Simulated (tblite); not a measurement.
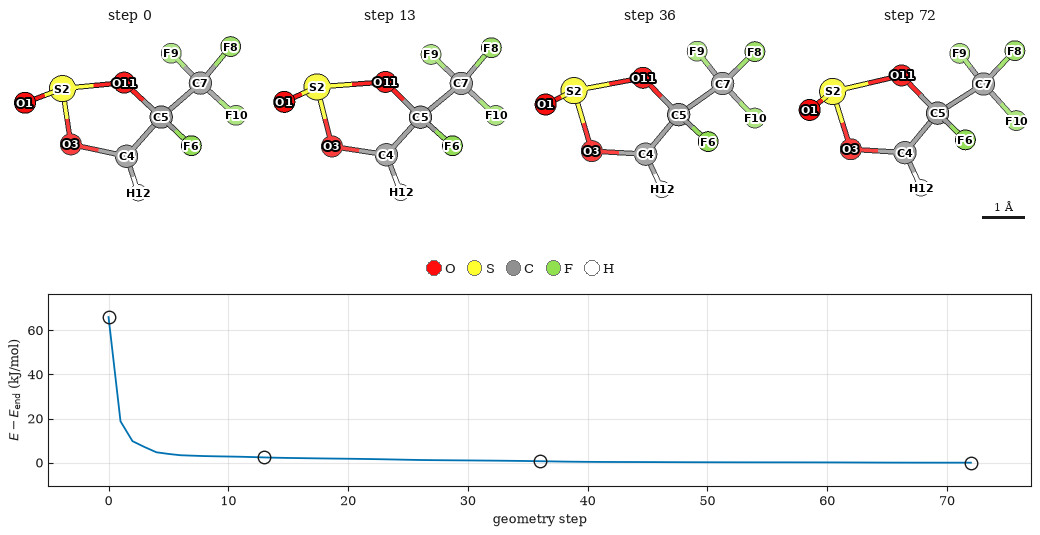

Frames of a relaxation of C$_{3}$HF$_{4}$O$_{3}$S (multiplicity 2), marked on the history of the run. Style: ball-and-stick. Shown at a tilt.

All numbers below come from GFN2-xTB geometry optimisation, gas phase (tblite 0.8.0). 

Question: What happens along the run?

Answer: The largest move after the best rigid fit is that of O11, 0.32 Å. By element the largest moves are O 0.32 Å, S 0.28 Å, F 0.21 Å, H 0.17 Å, C 0.16 Å. Near-neighbour distances that change, for instance: S2–O11 1.603 → 1.720 Å, S2–O3 1.612 → 1.717 Å, O1–S2 1.507 → 1.414 Å, C5–O11 1.417 → 1.360 Å. Bond angles that change, for instance: O3–S2–O11 98.6° → 89.5°, S2–O3–C4 108.1° → 113.6°, S2–O11–C5 110.8° → 115.5°. After 72 geometry steps the energy has fallen by 66.0 kJ/mol. Cost: 0.51 s on 1 thread of Arm Neoverse V1 (shared host). From step 0 to 13: S2 moves most (0.15 Å), energy −63.6 kJ/mol. From step 13 to 36: O11 moves most (0.18 Å), energy −1.72 kJ/mol. From step 36 to 72: O1 moves most (0.18 Å), energy −0.66 kJ/mol.
